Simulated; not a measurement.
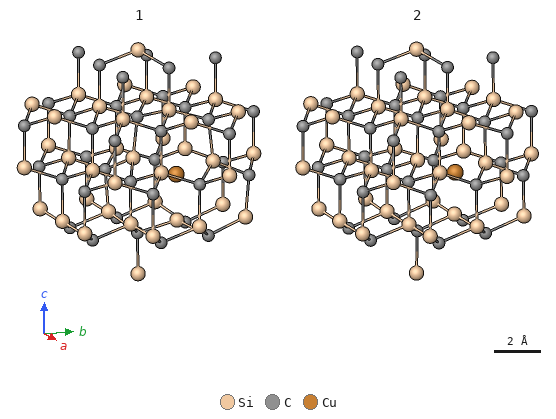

Two geometries of a defect cell of composition Si₉₆C₉₅Cu (cell charge −1), drawn at one scale. One is the start of a relaxation, the other its converged end. A ball-and-stick model of the atoms within 5.8 Å of the atom that moves most (axes of the cell of the calculation (origin shifted)), seen slightly off an axis.

Computed with DFT, PBEsol, PAW, plane waves. (plane-wave cutoff 420 eV; k-point mesh 1 × 1 × 1; mesh shifted by (0.25, 0.25, 0.25); no spin polarisation; atoms relaxed in a fixed cell; force threshold 0.03 eV/Å; at most 80 steps)

**Which of the two is the end point?**

Structure 1 is the relaxed one. A Si atom moves most: 0.31 Å along [−2 −3 2]. Largest moves by element: Si 0.31 Å, Cu 0.21 Å, C 0.20 Å. The cell stays as it was. Some distances before and after: Si–Si 3.078 → 3.615 Å, Si–Si 3.068 → 3.511 Å, Si–Si 3.071 → 3.394 Å, Cu–Si 1.877 → 2.132 Å. Bond angles that change, for instance: Si–C–Si 112.2° → 102.3°, C–Si–C 106.3° → 115.8°, C–Si–C 110.8° → 119.6°. The energy falls by 6.162 eV per cell of the calculation in 10 geometry steps. The largest force component goes from 6.3 to 0.021 eV/Å.

Limits of the set-up: the cell is charged, on a uniform background, and energies carry no finite-size correction.

Time and hardware: the PBEsol relaxation behind this (192 atoms in its input) took 31 s (wall time) on one NVIDIA GB300 GPU, with 8 threads of Arm Neoverse V2. Command: `dft run in.yaml --threads 8 --pin off --max-ram 118750MiB --runs-dir r --events-out ev --progress --plain --backend cuda --devices 0,`. The host was shared, and the program was a development build.
